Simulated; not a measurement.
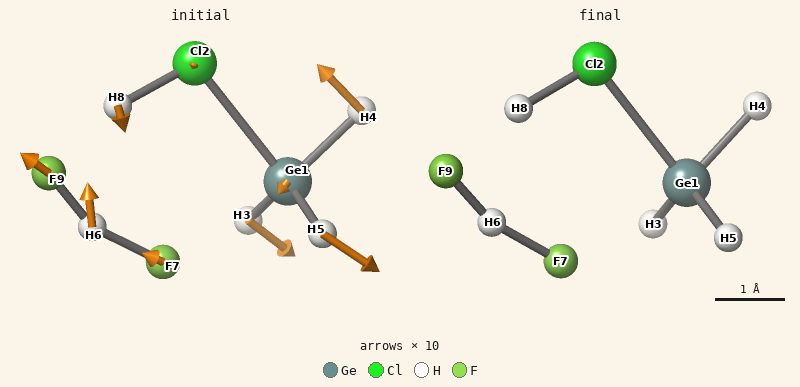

The structure of GeH5ClF2 before (left) and after (right) a constrained relaxation, at one scale. The orange arrows give the displacements, 10 times their true length.

A ball-and-stick model, seen at a tilt.

The reaction that was planned forms Ge1–F7, H6–F9, Cl2–H8 and breaks Ge1–Cl2, H6–F7, H8–F9 (atoms numbered from 1 in input order).

Method: RKS PBE0-D4/def2-SVP.

Input
```yaml
crystal:
  periodic: [false, false, false]
  atoms:
    - {symbol: Ge, position_ang: [-0.800800, -1.030300, -0.297300]}
    - {symbol: Cl, position_ang: [0.066800, -0.120000, 1.640400]}
    - {symbol: H, position_ang: [0.296600, -1.696300, -1.055700]}
    - {symbol: H, position_ang: [-1.520100, -2.104700, 0.538800]}
    - {symbol: H, position_ang: [-1.834300, -0.107200, -0.847700]}
    - {symbol: H, position_ang: [1.080900, 1.503900, -0.466000]}
    - {symbol: F, position_ang: [0.407800, 0.701800, -1.148700]}
    - {symbol: H, position_ang: [0.813700, 0.925900, 1.218600]}
    - {symbol: F, position_ang: [1.489400, 1.926900, 0.417600]}
basis:
  gaussian: {orbitals: def2-SVP}
hamiltonian: {xc: pbe0, dispersion: d4}
relax: {f_tol: 0.04, max_steps: 150, escape_saddle: false, constraints: [{distance: [0, 6]}, {distance: [5, 8]}, {distance: [1, 7]}, {distance: [0, 1]}, {distance: [5, 6]}, {distance: [7, 8]}]}
```

Run as
```bash
dft run in.yaml --threads 8 --pin off --events-out ev --progress --plain --max-ram 19148MiB
```

### Describe what moved and what it gained.

The energy falls by 1.75 kcal/mol in 3 geometry steps. Largest force component left free by the constraints: 0.51 eV/Å at the start, 0.025 eV/Å at the end. The largest moves after the best rigid fit, 0.10 Å, are those of H3 and H5. By element the largest moves are H 0.10 Å, F 0.06 Å, Ge 0.02 Å, Cl 0.01 Å. Some distances before and after: Ge1–H3 1.491 → 1.525 Å, Ge1–H4 1.540 → 1.559 Å. Among the angles between lasting bonds that change: Cl2–Ge1–H4 89.7° → 85.5°, Cl2–Ge1–H3 109.0° → 112.4°, H3–Ge1–H5 126.8° → 124.8°.

The PBE0-D4/def2-SVP run behind this (9 atoms in its input) took 4.7 s of wall time on 8 threads of Arm Neoverse V2. The host was shared, so the time is rough. The program was a development build.
